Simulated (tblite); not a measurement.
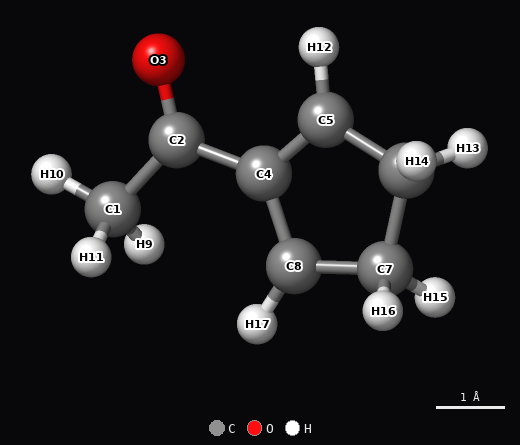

C$_{7}$H$_{9}$O (multiplicity 2), before the relaxation. A ball-and-stick model, seen at a tilt.

Computed with GFN2-xTB geometry optimisation, gas phase in tblite 0.8.0.

```xyz
17

C    -2.6172   -0.5992   -0.0123
C    -1.7037    0.5938    0.0386
O    -2.1243    1.7364    0.0061
C    -0.2372    0.3352    0.1559
C     0.6777    1.2999    0.2328
C     2.0644    0.7646    0.3361
C     1.8815   -0.7524    0.3360
C     0.4086   -0.9514    0.2314
H    -2.3940   -1.2100   -0.8882
H    -3.6629   -0.2461   -0.0907
H    -2.5409   -1.1901    0.9016
H     0.4452    2.3560    0.1984
H     2.6784    1.0889   -0.4984
H     2.5503    1.1050    1.2610
H     2.3974   -1.2097   -0.5034
H     2.2607   -1.1990    1.2765
H    -0.0910   -1.9100    0.2019
```

### Where does the relaxation end?

H11 moves most after the best rigid fit: 0.070 Å. By element the largest moves are H 0.070 Å, C 0.063 Å, O 0.018 Å. Some distances before and after: C4–C8 1.442 → 1.387 Å, C4–C5 1.332 → 1.386 Å, C1–H10 1.106 → 1.087 Å, C2–C4 1.494 → 1.479 Å. Among the angles between lasting bonds that change: C7–C8–H17 125.2° → 122.4°, H15–C7–H16 108.9° → 106.5°, H9–C1–H11 110.8° → 108.4°. After 24 geometry steps the energy has fallen by 0.147 eV.

Step by step:

```tsv
step	E − E(0), eV
0	0.0000
1	-0.1036
2	-0.1260
3	-0.1315
4	-0.1357
5	-0.1392
6	-0.1402
7	-0.1413
8	-0.1417
9	-0.1423
10	-0.1427
11	-0.1430
12	-0.1432
13	-0.1436
14	-0.1440
15	-0.1446
16	-0.1452
17	-0.1458
18	-0.1463
19	-0.1466
20	-0.1468
21	-0.1469
22	-0.1469
23	-0.1470
24	-0.1470
```

The structure at the end:

```xyz
17

C    -2.6003   -0.6090   -0.0089
C    -1.7032    0.6032    0.0483
O    -2.1399    1.7306    0.0006
C    -0.2542    0.3299    0.1642
C     0.6946    1.3387    0.2278
C     2.0630    0.7668    0.3403
C     1.8376   -0.7566    0.3391
C     0.3593   -0.9123    0.2252
H    -2.3347   -1.2222   -0.8671
H    -3.6367   -0.2932   -0.0939
H    -2.4736   -1.2057    0.8915
H     0.4823    2.3899    0.2009
H     2.6943    1.0890   -0.4927
H     2.5571    1.1079    1.2545
H     2.3500   -1.2460   -0.4949
H     2.2145   -1.2259    1.2532
H    -0.1171   -1.8732    0.1953
```

After the run, drawn alike:

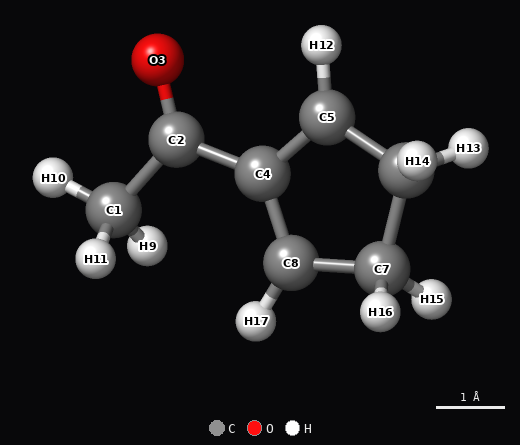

The GFN2-xTB geometry optimisation behind this (17 atoms in its input) took 0.11 s of wall time on one thread of Arm Neoverse V2, with a peak memory of 0.17 GiB. The host was shared with other jobs.
